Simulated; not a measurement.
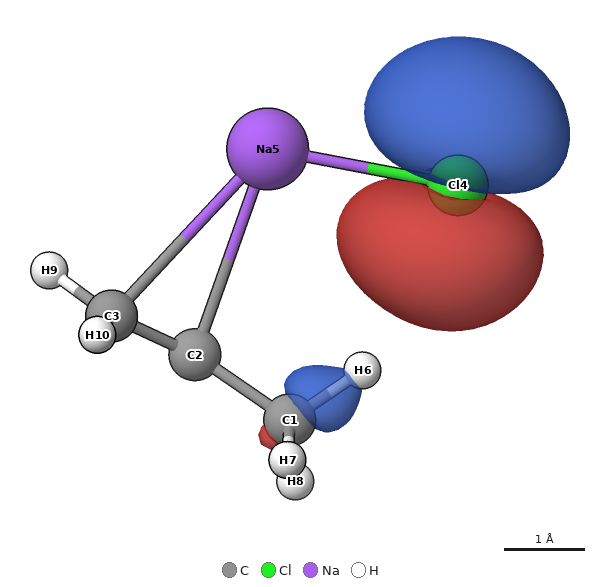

*C$_{3}$H$_{5}$ClNa (doublet). The HOMO−1 (α) at ±0.1 Å⁻³ᐟ² (blue and red are the two phases), seen across its widest extent.*

Geometry: PBE0-D3(BJ)/pcseg-1.

Theory: isolated molecule in a Gaussian basis; Kohn-Sham density functional theory, functional PBE0.

```xyz
10

C    -1.6089    0.4904    0.5427
C    -0.7310    1.6038    0.8731
C     0.2844    1.9297    1.6470
Cl    0.3385   -0.3123   -2.4159
Na    1.3308    1.3631   -0.9661
H    -1.3846    0.1053   -0.4662
H    -1.4818   -0.3340    1.2638
H    -2.6583    0.8091    0.5637
H     0.6879    2.9460    1.6800
H     0.7075    1.2137    2.3678
```

**What is the character of this orbital?**

Its weight (Hirshfeld) is mainly on Cl4 (about 90 %); largely a lone pair of Cl4. Its energy is −6.45 eV.

Timing: the run behind this (10 atoms in its input) took 29 s of wall time on 2 threads of Intel Xeon at 2.5 GHz (Skylake/Cascade Lake). The host was shared with other jobs. The program was a development build.
